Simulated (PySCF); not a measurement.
## Electronic structure of C₄H₉NO₃Si₂ in real space

The calculation's input:

```
{"job": {"kind": "nmr", "xc": "PBE0", "basis": "pcSseg-1"}, "charge": 0, "multiplicity": 1}
C     -2.965425     0.818210     0.434578
C     -1.679439     0.574759     0.644433
Si    -0.584435    -0.508386    -0.457582
O     -1.422976    -1.181392    -1.687058
C     -0.223166    -2.078906     0.588518
O      0.653776    -2.128451     1.421774
Si     1.419586     0.484611    -1.072201
C      2.332260     1.109703     0.503152
N      2.288657     0.323168     1.595439
O      2.923994     2.174032     0.490680
H     -3.496839     0.380506    -0.395637
H     -3.550497     1.453782     1.081225
H     -1.203717     1.042002     1.497971
H     -1.888672    -0.669493    -2.342165
H     -0.833663    -2.983499     0.401965
H      2.329323    -0.465515    -1.734642
H      1.270745     1.633370    -1.973738
H      1.823404    -0.575830     1.605764
H      2.797279     0.606576     2.420392
```

Launched as:

```sh
OMP_NUM_THREADS=1 python probes_run.py task.json out
```

Geometry: GFN2-xTB.

Theory: PBE0/pcSseg-1, SCF density, gas phase, non-relativistic (PySCF 2.14.0).

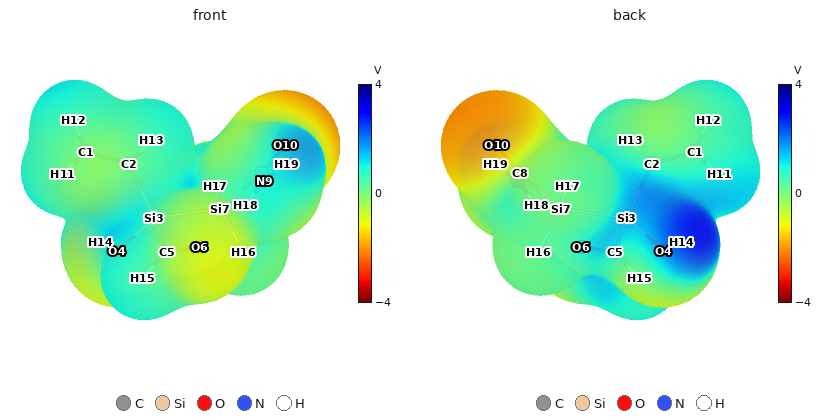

Figure 1. The molecular electrostatic potential painted on the density surface at 0.002 e/bohr³, seen from the front and from behind; the colour scale runs from red (negative) to blue (positive).

> Which sites attract a positive test charge, and which a negative one?

A positive charge is drawn to the negative regions and a negative charge to the positive ones. The most negative region (about −2.1 V, or −48 kcal/mol for a unit charge) lies over O10, the most positive (about +2.9 V, or +67 kcal/mol for a unit charge) over H14. O10 is a likely acceptor of a hydrogen bond.

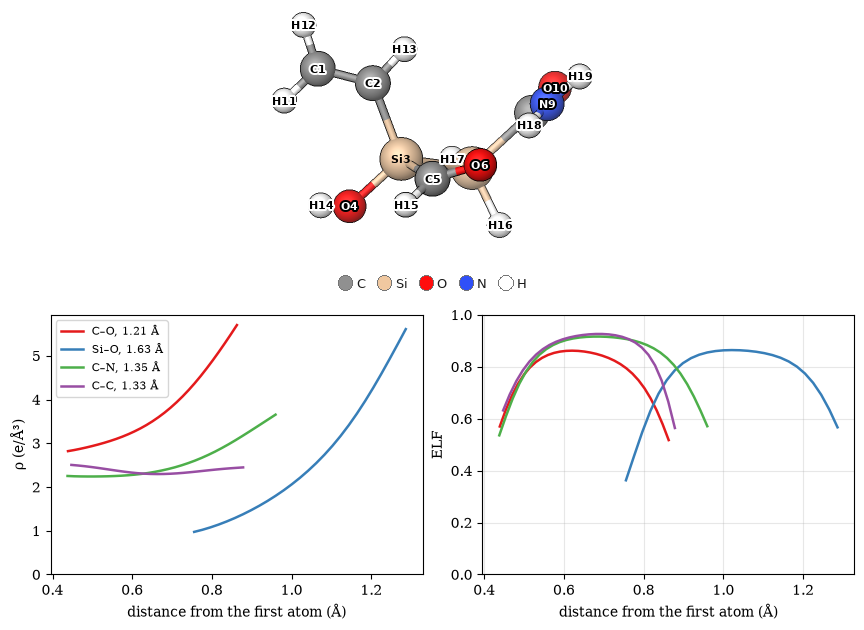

Figure 2. Total electron density and electron localisation function along straight lines between neighbouring atoms. The curves leave out the atomic cores. The structure is drawn too.

> Compare the contacts.

C–O (1.21 Å): the density is about 3.3 e/Å³ at the midpoint; the ELF peaks at about 0.85 between the atoms (a multiple bond).
Si–O (1.63 Å): ρ at the midpoint is about 1.1 e/Å³; the ELF peaks at about 0.85 between the atoms; a shared but strongly polarised pair.
C–N (1.35 Å): the density is about 2.4 e/Å³ at the midpoint; the ELF peaks at about 0.90 between the atoms, as expected for localised, covalent bonding.
C–C (1.33 Å): ρ at the midpoint is about 2.3 e/Å³; the ELF peaks at about 0.95 between the atoms; a short, multiple covalent bond.

Cost: the PBE0/pcSseg-1 NMR shielding run behind this (19 atoms in its input) needed 2.4 min (wall time) on one thread of Arm Neoverse N1, with a peak memory of 1.1 GiB. The host was shared with other jobs.
